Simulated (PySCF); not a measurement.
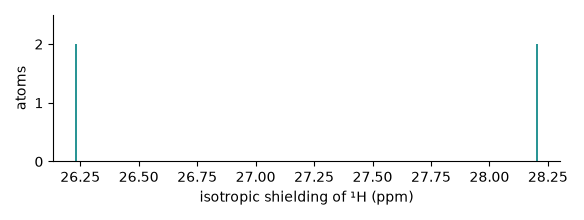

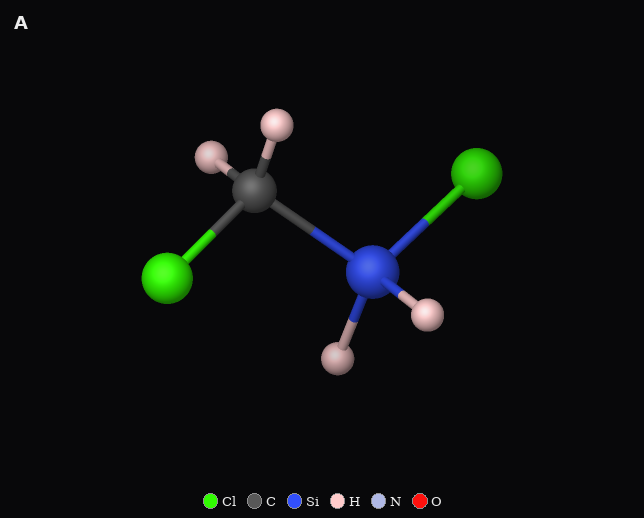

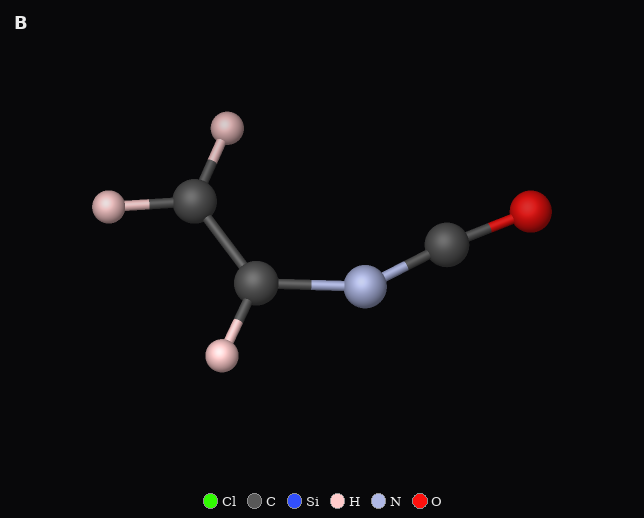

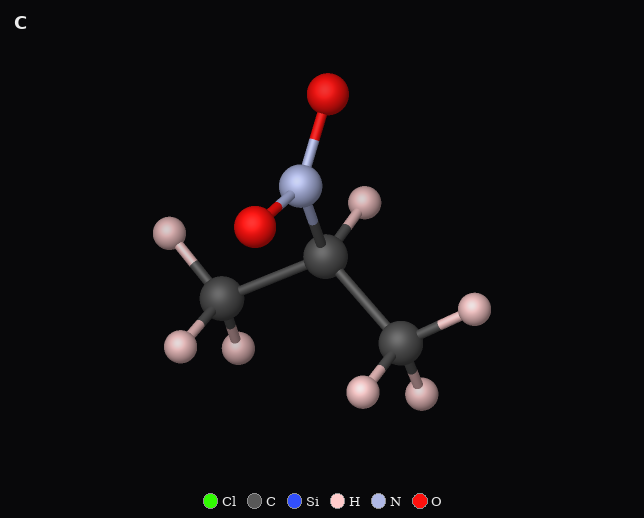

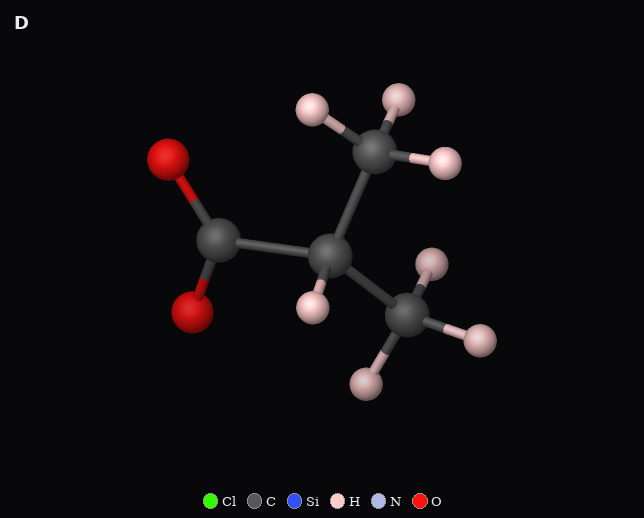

The sticks are computed shieldings of one of the molecules, for one fixed geometry (PBE0-D3(BJ)/def2-SVP) without averaging over rotations. Low shielding means a high chemical shift. Method: GIAO PBE0/aug-cc-pVDZ NMR shielding, non-relativistic, gas phase (PySCF 2.14.0).

**Match the spectrum to a structure.**

A, `ClC[SiH2]Cl`. Its 4 H atoms give lines at 26.23 (2 atoms), 28.20 (2 atoms) ppm.

Run times: 4 timed runs behind this (PBE0/aug-cc-pVDZ NMR shielding; inputs of 8 to 13 atoms) took 8 to 21 s of wall time each, on one thread of Arm Neoverse V1 or Arm Neoverse V2. The hosts were shared with other jobs.
